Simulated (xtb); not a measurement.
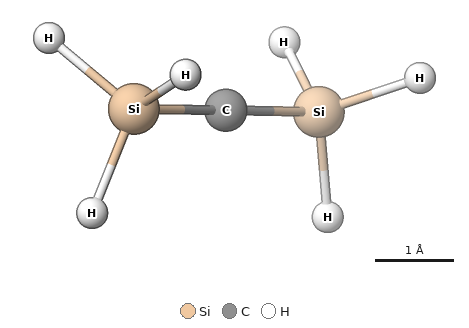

**Figure 1.** The structure (ball-and-stick view, seen at a tilt).

**Energy and gradient calculation, with input and output: CH6Si2 (charge −1)**

CH6Si2, charge −1, multiplicity 2, computed with GFN1-xTB (xtb 6.7.1).

The geometry is that of the parent species in another charge or spin state. The geometry comes from this level: GFN2-xTB.

### Input (geom.xyz)
```
9

Si    -0.87140000     1.22765000    -1.03307000
C     -0.00549000     0.00160000     0.00752000
Si     0.87194000    -1.22800000     1.03450000
H     -1.92180000     0.55926000    -1.81442000
H      0.08275000     1.86330000    -1.95007000
H     -1.48275000     2.25786000    -0.18308000
H      2.29339000    -1.25693000     0.66686000
H      0.28889000    -2.55869000     0.81987000
H      0.74447000    -0.86604000     2.45188000
```

### File .CHRG
```
-1
```

### File .UHF
```
1
```

Machine: 1 thread of Arm Neoverse V1, 24 GiB of memory available, shared host.

Launch command:
```bash
xtb geom.xyz --gfn 1 --grad --json > out.txt
```

### The program's output
```
* xtb version 6.7.1
   ID    Z sym.   atoms
    1   14 Si     1, 3
    2    6 C      2
    3    1 H      4-9

           -------------------------------------------------
          |                Calculation Setup                |
           -------------------------------------------------

          program call               : xtb geom.xyz --gfn 1 --grad --json
          coordinate file            : geom.xyz
          omp threads                :                     1

           -------------------------------------------------
          |                 G F N 1 - x T B                 |
           -------------------------------------------------

      * Hamiltonian:
        H0-scaling (s, p, d)           1.850000    2.250000    2.000000
        zeta-weighting                 0.000000
      * Dispersion:
        s8                             2.400000
        a1                             0.630000
        a2                             5.000000
        s9                             0.000000
      * Repulsion:
        kExp                           1.500000
        rExp                           1.000000
      * Coulomb:
        alpha                          2.000000
        third order                    atomic
        anisotropic                    false
      * Halogen bond correction:
        rad-scale                      1.300000
        damping                        0.440000

          ...................................................
          :                      SETUP                      :
          :.................................................:
          :  # basis functions                  36          :
          :  # atomic orbitals                  34          :
          :  # shells                           20          :
          :  # electrons                        19          :
          :  # halogen bonds                     0          :
          :  max. iterations                   250          :
          :  Hamiltonian                  GFN1-xTB          :
          :  restarted?                      false          :
          :  GBSA solvation                  false          :
          :  PC potential                    false          :
          :  electronic temp.          300.0000000     K    :
          :  accuracy                    1.0000000          :
          :  -> integral cutoff          0.2500000E+02      :
          :  -> integral neglect         0.1000000E-07      :
          :  -> SCF convergence          0.1000000E-05 Eh   :
          :  -> wf. convergence          0.2000000E-04 e    :
          :  Broyden damping             0.4000000          :
          :  net charge                         -1          :
          :  unpaired electrons                  1          :
          ...................................................

 iter      E             dE          RMSdq      gap      omega  full diag
   1     -9.2968193 -0.929682E+01  0.688E+00    4.36       0.0  T
   2     -9.3100162 -0.131968E-01  0.412E+00    4.76       1.0  T
   3     -9.3104925 -0.476379E-03  0.394E-01    4.75       1.0  T
   4     -9.3106259 -0.133367E-03  0.106E-01    4.76       1.0  T
   5     -9.3106513 -0.254117E-04  0.882E-03    4.76       3.8  T
   6     -9.3106513 -0.420801E-08  0.164E-03    4.76      20.4  T
   7     -9.3106513 -0.529083E-08  0.206E-05    4.76    1614.4  T
   8     -9.3106513 -0.779821E-12  0.120E-05    4.76    2766.4  T

   *** convergence criteria satisfied after 8 iterations ***

         #    Occupation            Energy/Eh            Energy/eV
      -------------------------------------------------------------
         1        2.0000           -0.4376367             -11.9087
       ...           ...                  ...                  ...
         4        2.0000           -0.3043016              -8.2805
         5        2.0000           -0.3042809              -8.2799
         6        2.0000           -0.3005789              -8.1792
         7        2.0000           -0.3005555              -8.1785
         8        2.0000           -0.2557288              -6.9587
         9        1.5028           -0.1832042              -4.9852
        10        1.4972           -0.1831828              -4.9847 (HOMO)
        11                         -0.0081804              -0.2226 (LUMO)
        12                          0.0147140               0.4004
        13                          0.0149580               0.4070
        14                          0.0151485               0.4122
        15                          0.0311151               0.8467
       ...                                ...                  ...
        34                          1.5866906              43.1760
      -------------------------------------------------------------
                  HL-Gap            0.1750023 Eh            4.7621 eV
             Fermi-level           -0.1394375 Eh           -3.7943 eV

 SCC (total)                   0 d,  0 h,  0 min,  0.006 sec
 SCC setup                      ...        0 min,  0.000 sec (  1.102%)
 Dispersion                     ...        0 min,  0.000 sec (  0.421%)
 classical contributions        ...        0 min,  0.000 sec (  0.116%)
 integral evaluation            ...        0 min,  0.001 sec ( 23.960%)
 iterations                     ...        0 min,  0.002 sec ( 31.743%)
 molecular gradient             ...        0 min,  0.003 sec ( 40.337%)
 printout                       ...        0 min,  0.000 sec (  2.091%)

         :::::::::::::::::::::::::::::::::::::::::::::::::::::
         ::                     SUMMARY                     ::
         :::::::::::::::::::::::::::::::::::::::::::::::::::::
         :: total energy              -9.225806445641 Eh    ::
         :: gradient norm              0.057360774823 Eh/a0 ::
         :: HOMO-LUMO gap              4.762056259196 eV    ::
         ::.................................................::
         :: SCC energy                -9.310651320984 Eh    ::
         :: -> electrostatic           0.090256508088 Eh    ::
         :: repulsion energy           0.087423095233 Eh    ::
         :: dispersion energy         -0.002578219890 Eh    ::
         :: halogen bond corr.         0.000000000000 Eh    ::
         :: add. restraining           0.000000000000 Eh    ::
         :: total charge              -1.000000000000 e     ::
         :::::::::::::::::::::::::::::::::::::::::::::::::::::

           -------------------------------------------------
          |                Property Printout                |
           -------------------------------------------------

    * Orbital Energies and Occupations

         #    Occupation            Energy/Eh            Energy/eV
      -------------------------------------------------------------
         1        2.0000           -0.4376367             -11.9087
         2        2.0000           -0.4336194             -11.7994
         3        2.0000           -0.3307615              -9.0005
         4        2.0000           -0.3043016              -8.2805
         5        2.0000           -0.3042809              -8.2799
         6        2.0000           -0.3005789              -8.1792
         7        2.0000           -0.3005555              -8.1785
         8        2.0000           -0.2557288              -6.9587
         9        1.5028           -0.1832042              -4.9852
        10        1.4972           -0.1831828              -4.9847 (HOMO)
        11                         -0.0081804              -0.2226 (LUMO)
        12                          0.0147140               0.4004
        13                          0.0149580               0.4070
        14                          0.0151485               0.4122
        15                          0.0311151               0.8467
        16                          0.0313353               0.8527
        17                          0.1073007               2.9198
        18                          0.1073153               2.9202
        19                          0.1088179               2.9611
        20                          0.1088300               2.9614
        21                          0.1214168               3.3039
       ...                                ...                  ...
        34                          1.5866906              43.1760
      -------------------------------------------------------------
                  HL-Gap            0.1750023 Eh            4.7621 eV
             Fermi-level           -0.1394375 Eh           -3.7943 eV

  Mulliken/CM5 charges         n(s)   n(p)   n(d)
     1     -0.05345 -0.34214   1.225  2.192  0.637
     2     -0.29654 -0.22135   1.158  3.138  0.000
     3     -0.05328 -0.34222   1.225  2.191  0.637
     4     -0.09965 -0.01615   1.100  0.000  0.000
     5     -0.09936 -0.01549   1.099  0.000  0.000
     6     -0.09958 -0.01588   1.100  0.000  0.000
     7     -0.09934 -0.01555   1.099  0.000  0.000
     8     -0.09939 -0.01562   1.099  0.000  0.000
     9     -0.09941 -0.01560   1.099  0.000  0.000

Wiberg/Mayer (AO) data.
largest (>0.10) Wiberg bond orders for each atom

 ---------------------------------------------------------------------------
     #   Z sym  total        # sym  WBO       # sym  WBO       # sym  WBO
 ---------------------------------------------------------------------------
     1  14      4.468 --     2      1.495     5      0.939     6      0.939
                             4      0.939     3      0.148
     2   6      3.084 --     1      1.495     3      1.495
     3  14      4.468 --     2      1.495     9      0.939     8      0.939
                             7      0.939     1      0.148
     4   1      0.980 --     1      0.939
     5   1      0.980 --     1      0.939
     6   1      0.980 --     1      0.939
     7   1      0.980 --     3      0.939
     8   1      0.980 --     3      0.939
     9   1      0.980 --     3      0.939
 ---------------------------------------------------------------------------

Topologies differ in total number of bonds
Writing topology from bond orders to xtbtopo.mol

 dipole moment from electron density (au)
     X       Y       Z
   0.0105  -0.0042  -0.0059  total (Debye):    0.033

           -------------------------------------------------
          | TOTAL ENERGY               -9.225806445641 Eh   |
          | GRADIENT NORM               0.057360774823 Eh/α |
          | HOMO-LUMO GAP               4.762056259196 eV   |
           -------------------------------------------------

------------------------------------------------------------------------
------------------------------------------------------------------------
 total:
 *  cpu-time:     0 d,  0 h,  0 min,  0.012 sec
 * ratio c/w:     1.000 speedup
 SCF:
 *  cpu-time:     0 d,  0 h,  0 min,  0.006 sec
 * ratio c/w:     1.000 speedup
```

### Standard error
```
normal termination of xtb
```

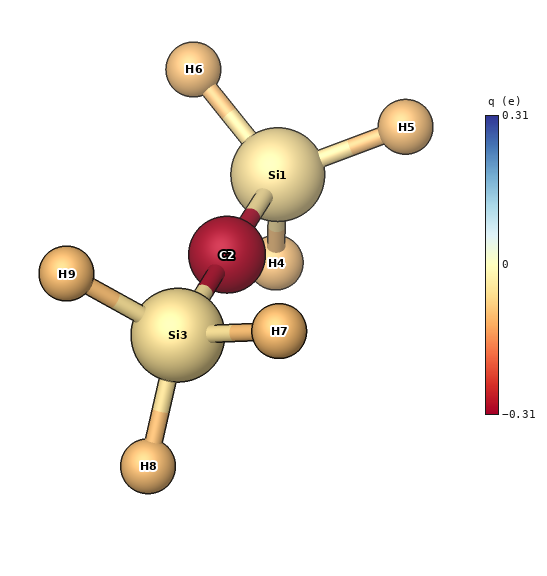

**Figure 2.** Mulliken charges, as the colour of each atom (ball-and-stick view, seen at an oblique angle; atoms are numbered from 1 in the order of the input). By element: Si −0.05, C −0.30 and H −0.10 e.

### Results in brief

| quantity | value |
| --- | --- |
| outcome | converged |
| electrons treated | 19 |
| total energy | −9.225806 hartree |
| dispersion energy | −0.002578 hartree |
| basis functions | 36 |
| largest force | 1.970 eV/Å |
| peak memory | 0.07 GiB |
